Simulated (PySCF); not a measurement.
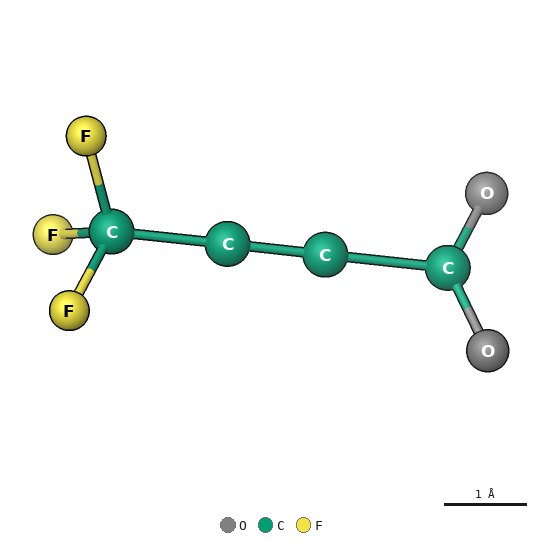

Rendered structure (ball-and-stick style). Every bond is drawn as one stick, whatever its order.

State: charge −1, singlet. The geometry was computed by an optimisation with PBE0-D3(BJ)/def2-SVP. No frequency run is at hand to confirm it as a minimum.

Description:

The species is C₄F₃O₂⁻. SMILES: `O=C([O-])C#CC(F)(F)F`. It has no ring. Among its groups: alkyne, C–F bond. Coordination: 1 C trigonal planar; 2 C linear; 1 C tetrahedral.

Cost: the PBE0-D3(BJ)/def2-SVP geometry optimisation behind this (9 atoms in its input) needed 92 s of wall time on one thread of Arm Neoverse V1, with a peak memory of 0.5 GiB. The host was shared with other jobs, which can slow a run.
